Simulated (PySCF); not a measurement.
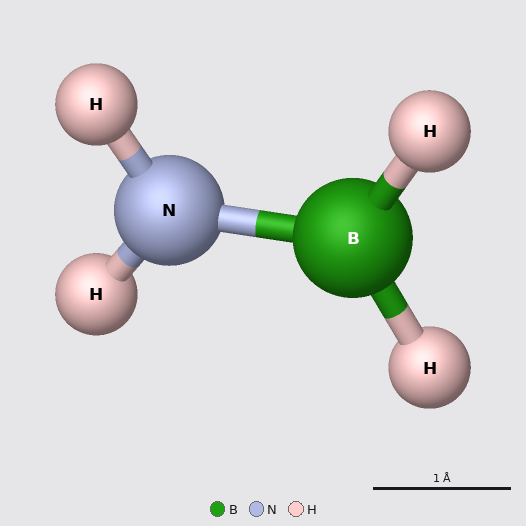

Rendered structure (ball-and-stick style). Every bond is drawn as one stick, whatever its order.

Computed geometry: PBE0-D4/def2-TZVP optimisation. No frequency run is at hand to confirm it as a minimum.

**What is the molecular formula?**

BH4N, 6 atoms: 1 boron, 4 hydrogen and 1 nitrogen.

**Which point group does it belong to?**

C2v.

**How many atoms are distinct by symmetry?**

4: 1 B, 1 N, 2 H, 2 H.

Cost: a run of the PBE0-D4/def2-TZVP relaxation behind this (6 atoms in its input) needed 13 s (wall time) on 4 threads of Arm Neoverse V1. The host was shared, so the time is rough.
